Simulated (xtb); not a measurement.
**C₄H₇N: calculation of the molecule and its ions**

System: C₄H₇N, SMILES CC=C=CN.
Method: GFN2-xTB (xtb 6.7.1 later snapshot).

The geometry was optimised with GFN2-xTB.

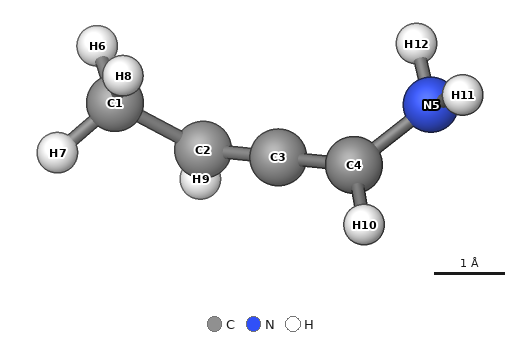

**Figure 1.** The input geometry (ball-and-stick view, seen at a tilt; atoms are numbered from 1 in the order of the input).

## Input file (struc.xyz)
```
12
start
C     -1.52383    -0.09851     1.45666
C     -0.09149    -0.40908     1.13100
C      0.55112     0.06696     0.10832
C      1.19674     0.54165    -0.92010
N      1.36240    -0.11254    -2.14812
H     -2.10799    -1.01824     1.48877
H     -1.59009     0.37355     2.43678
H     -1.95527     0.56871     0.71461
H      0.40758    -1.07067     1.83270
H      1.73606     1.47868    -0.84534
H      1.36816     0.50960    -2.94392
H      0.72341    -0.88520    -2.27707
```

Command:
```bash
xtb --gfn 2 -c 0 --acc 30 --vipea --parallel 1 -- struc.xyz > out.txt
```

## Output
```
* xtb version 6.7.1
   ID    Z sym.   atoms
    1    6 C      1-4
    2    7 N      5
    3    1 H      6-12

           -------------------------------------------------
          |                Calculation Setup                |
           -------------------------------------------------

          program call               : xtb --gfn 2 -c 0 --acc 30 --vipea --parallel 1 -- struc.xyz
          coordinate file            : struc.xyz
          omp threads                :                     1

           -------------------------------------------------
          |                 G F N 2 - x T B                 |
           -------------------------------------------------

      * Hamiltonian:
        H0-scaling (s, p, d)           1.850000    2.230000    2.230000
        zeta-weighting                 0.500000
      * Dispersion:
        s8                             2.700000
        a1                             0.520000
        a2                             5.000000
        s9                             5.000000
      * Repulsion:
        kExp                           1.500000    1.000000
        rExp                           1.000000
      * Coulomb:
        alpha                          2.000000
        third order                    shell-resolved
        anisotropic                    true
        a3                             3.000000
        a5                             4.000000
        cn-shift                       1.200000
        cn-exp                         4.000000
        max-rad                        5.000000

          ...................................................
          :                      SETUP                      :
          :.................................................:
          :  # basis functions                  27          :
          :  # atomic orbitals                  27          :
          :  # shells                           17          :
          :  # electrons                        28          :
          :  max. iterations                   250          :
          :  Hamiltonian                  GFN2-xTB          :
          :  restarted?                      false          :
          :  GBSA solvation                  false          :
          :  PC potential                    false          :
          :  electronic temp.          300.0000000     K    :
          :  accuracy                   30.0000000          :
          :  -> integral cutoff          0.2000000E+02      :
          :  -> integral neglect         0.3000000E-06      :
          :  -> SCF convergence          0.3000000E-04 Eh   :
          :  -> wf. convergence          0.3000000E-02 e    :
          :  Broyden damping             0.4000000          :
          :  net charge                          0          :
          :  unpaired electrons                  0          :
          ...................................................

 iter      E             dE          RMSdq      gap      omega  full diag
   1    -15.2226762 -0.152227E+02  0.407E+00    3.99       0.0  T
   2    -15.2436527 -0.209765E-01  0.246E+00    4.54       1.0  T
   3    -15.2388917  0.476096E-02  0.116E+00    4.43       1.0  T
   4    -15.2442173 -0.532563E-02  0.568E-01    4.47       1.0  T
   5    -15.2466368 -0.241946E-02  0.907E-02    4.47       1.0  T
   6    -15.2466464 -0.955658E-05  0.335E-02    4.46       1.0  T
   7    -15.2466457  0.635548E-06  0.133E-02    4.46       2.2  T
   8    -15.2466469 -0.116151E-05  0.390E-03    4.46       7.4  T

   *** convergence criteria satisfied after 8 iterations ***

         #    Occupation            Energy/Eh            Energy/eV
      -------------------------------------------------------------
         1        2.0000           -0.6257852             -17.0285
       ...           ...                  ...                  ...
         8        2.0000           -0.4794735             -13.0471
         9        2.0000           -0.4763878             -12.9632
        10        2.0000           -0.4636172             -12.6157
        11        2.0000           -0.4390237             -11.9464
        12        2.0000           -0.4344079             -11.8208
        13        2.0000           -0.3780388             -10.2870
        14        2.0000           -0.3436207              -9.3504 (HOMO)
        15                         -0.1797932              -4.8924 (LUMO)
        16                         -0.1651107              -4.4929
        17                          0.0673961               1.8339
        18                          0.1238678               3.3706
        19                          0.1709887               4.6528
       ...                                ...                  ...
        27                          1.0940399              29.7703
      -------------------------------------------------------------
                  HL-Gap            0.1638275 Eh            4.4580 eV
             Fermi-level           -0.2617069 Eh           -7.1214 eV

 SCC (total)                   0 d,  0 h,  0 min,  0.004 sec
 SCC setup                      ...        0 min,  0.000 sec (  1.692%)
 Dispersion                     ...        0 min,  0.000 sec (  1.825%)
 classical contributions        ...        0 min,  0.000 sec (  0.235%)
 integral evaluation            ...        0 min,  0.000 sec ( 12.904%)
 iterations                     ...        0 min,  0.002 sec ( 50.939%)
 molecular gradient             ...        0 min,  0.001 sec ( 29.298%)
 printout                       ...        0 min,  0.000 sec (  2.770%)

         :::::::::::::::::::::::::::::::::::::::::::::::::::::
         ::                     SUMMARY                     ::
         :::::::::::::::::::::::::::::::::::::::::::::::::::::
         :: total energy             -14.971869638483 Eh    ::
         :: gradient norm              0.000113572851 Eh/a0 ::
         :: HOMO-LUMO gap              4.457972437963 eV    ::
         ::.................................................::
         :: SCC energy               -15.246643119594 Eh    ::
         :: -> isotropic ES            0.010258898770 Eh    ::
         :: -> anisotropic ES          0.004634359086 Eh    ::
         :: -> anisotropic XC          0.012682072413 Eh    ::
         :: -> dispersion             -0.005575958214 Eh    ::
         :: repulsion energy           0.274773481111 Eh    ::
         :: add. restraining           0.000000000000 Eh    ::
         :: total charge              -0.000000000000 e     ::
         :::::::::::::::::::::::::::::::::::::::::::::::::::::

           -------------------------------------------------
          |        vertical delta SCC IP calculation        |
           -------------------------------------------------

 iter      E             dE          RMSdq      gap      omega  full diag
   1    -14.7344984 -0.147345E+02  0.217E+00    4.46       0.0  T
   2    -14.7582593 -0.237608E-01  0.171E+00    4.74       1.0  T
   3    -14.7731422 -0.148830E-01  0.106E+00    4.67       1.0  T
   4    -14.7770596 -0.391734E-02  0.619E-01    4.77       1.0  T
   5    -14.7778148 -0.755268E-03  0.134E-01    4.82       1.0  T
   6    -14.7779750 -0.160192E-03  0.483E-02    4.78       1.0  T
   7    -14.7779831 -0.808053E-05  0.190E-02    4.79       1.5  T
   8    -14.7779838 -0.661613E-06  0.564E-03    4.79       5.1  T
     SCC iter.                  ...        0 min,  0.002 sec
     gradient                   ...        0 min,  0.001 sec
------------------------------------------------------------------------
empirical IP shift (eV):    4.8455
delta SCC IP (eV):    7.9075
------------------------------------------------------------------------
           -------------------------------------------------
          |        vertical delta SCC EA calculation        |
           -------------------------------------------------

 iter      E             dE          RMSdq      gap      omega  full diag
   1    -15.1615997 -0.151616E+02  0.372E+00    0.11       0.0  T
   2    -15.2762650 -0.114665E+00  0.254E+00    0.04       1.0  T
   3    -15.2791448 -0.287987E-02  0.214E+00    0.34       1.0  T
   4    -15.2622200  0.169248E-01  0.227E+00    0.06       1.0  T
   5    -15.2864320 -0.242119E-01  0.136E+00    0.24       1.0  T
   6    -15.2889388 -0.250679E-02  0.904E-01    0.21       1.0  T
   7    -15.2908378 -0.189904E-02  0.681E-01    0.16       1.0  T
   8    -15.2927602 -0.192237E-02  0.161E-01    0.10       1.0  T
   9    -15.2928950 -0.134809E-03  0.310E-02    0.09       1.0  T
  10    -15.2928989 -0.397823E-05  0.422E-03    0.08       6.8  T
  11    -15.2928990 -0.136061E-07  0.179E-03    0.08      16.2  T
     SCC iter.                  ...        0 min,  0.002 sec
     gradient                   ...        0 min,  0.001 sec
------------------------------------------------------------------------
empirical EA shift (eV):    4.8455
delta SCC EA (eV):   -3.5869
------------------------------------------------------------------------
           -------------------------------------------------
          |                Property Printout                |
           -------------------------------------------------

    * Orbital Energies and Occupations

         #    Occupation            Energy/Eh            Energy/eV
      -------------------------------------------------------------
         1        2.0000           -0.4097307             -11.1493
       ...           ...                  ...                  ...
         3        2.0000           -0.3596804              -9.7874
         4        2.0000           -0.3356083              -9.1324
         5        2.0000           -0.3272882              -8.9060
         6        2.0000           -0.2967684              -8.0755
         7        2.0000           -0.2891045              -7.8669
         8        2.0000           -0.2833565              -7.7105
         9        2.0000           -0.2539957              -6.9116
        10        2.0000           -0.2351806              -6.3996
        11        2.0000           -0.2171574              -5.9092
        12        2.0000           -0.2000655              -5.4441
        13        2.0000           -0.1127711              -3.0687
        14        2.0000           -0.1013337              -2.7574
        15        0.8320            0.0857522               2.3334 (HOMO)
        16        0.1680            0.0887919               2.4162 (LUMO)
        17                          0.2631571               7.1609
        18                          0.3455281               9.4023
        19                          0.3659954               9.9592
        20                          0.3712338              10.1018
        21                          0.3817966              10.3892
        22                          0.4078583              11.0984
        23                          0.4445975              12.0981
        24                          0.5427753              14.7697
        25                          0.5542507              15.0819
        26                          0.6991638              19.0252
        27                          1.3622087              37.0676
      -------------------------------------------------------------
                  HL-Gap            0.0030397 Eh            0.0827 eV
             Fermi-level            0.0397406 Eh            1.0814 eV

     #   Z          covCN         q      C6AA      α(0)
     1   6          3.756    -0.055    21.621     6.630
     2   6          2.883    -0.165    32.292     9.316
     3   6          1.973    -0.233    37.974     9.952
     4   6          2.816    -0.037    28.901     8.808
     5   7          2.635    -0.350    29.015     8.000
     6   1          0.925    -0.048     4.054     3.149
     7   1          0.925    -0.049     4.062     3.152
     8   1          0.925    -0.026     3.555     2.949
     9   1          0.925    -0.101     5.579     3.694
    10   1          0.925    -0.099     5.533     3.678
    11   1          0.860     0.070     2.096     2.268
    12   1          0.860     0.093     1.860     2.137

 Mol. C6AA /au·bohr⁶  :       1652.212339
 Mol. C8AA /au·bohr⁸  :      35877.397344
 Mol. α(0) /au        :         63.731512

Wiberg/Mayer (AO) data.
largest (>0.10) Wiberg bond orders for each atom

 ---------------------------------------------------------------------------
     #   Z sym  total        # sym  WBO       # sym  WBO       # sym  WBO
 ---------------------------------------------------------------------------
     1   6      3.960 --     8      0.989     2      0.989     6      0.974
                             7      0.974
     2   6      3.534 --     3      1.533     1      0.989     9      0.939
     3   6      3.496 --     4      1.802     2      1.533
     4   6      3.767 --     3      1.802     5      0.967    10      0.929
     5   7      3.032 --    12      0.970    11      0.967     4      0.967
     6   1      0.993 --     1      0.974
     7   1      0.993 --     1      0.974
     8   1      0.999 --     1      0.989
     9   1      0.980 --     2      0.939
    10   1      0.981 --     4      0.929
    11   1      0.989 --     5      0.967
    12   1      0.989 --     5      0.970
 ---------------------------------------------------------------------------

Topologies differ in total number of bonds
Writing topology from bond orders to xtbtopo.mol

molecular dipole:
                 x           y           z       tot (Debye)
 q only:       -0.696       0.014      -0.447
   full:       -1.057       0.110      -0.564       3.059
molecular quadrupole (traceless):
                xx          xy          yy          xz          yz          zz
 q only:       -1.605      -1.396       4.426       6.437       2.349      -2.820
  q+dip:       -3.637       0.142       3.869       5.710       0.238      -0.232
   full:       -3.500      -0.200       3.941       6.157       0.638      -0.441

           -------------------------------------------------
          | TOTAL ENERGY              -15.018121721289 Eh   |
          | GRADIENT NORM               0.169911632132 Eh/α |
          | HOMO-LUMO GAP               0.082715244466 eV   |
           -------------------------------------------------

------------------------------------------------------------------------
------------------------------------------------------------------------
 total:
 *  cpu-time:     0 d,  0 h,  0 min,  0.019 sec
 * ratio c/w:     1.000 speedup
 SCF:
 *  cpu-time:     0 d,  0 h,  0 min,  0.011 sec
 * ratio c/w:     1.000 speedup
```

## Standard error
```
normal termination of xtb
```

## Summary

```json
{"quantity": "outcome", "value": "converged"}
{"quantity": "electrons treated", "value": "28"}
{"quantity": "total energy", "value": "−14.971870 hartree"}
{"quantity": "dispersion energy", "value": "−0.005576 hartree"}
{"quantity": "basis functions", "value": "27"}
{"quantity": "hardware", "value": "1 thread of Arm Neoverse V1, 24 GiB of memory available, shared host"}
{"quantity": "peak memory", "value": "0.076 GiB"}
```

## Notes

Settings chosen away from the usual ones: method = gfn2-xtb; task = vipea; x = {"accuracy": 30}; geo = {"prev": "A"}. These settings are looser than, or depart from, a standard set-up, so the numbers are not reference values for this system.
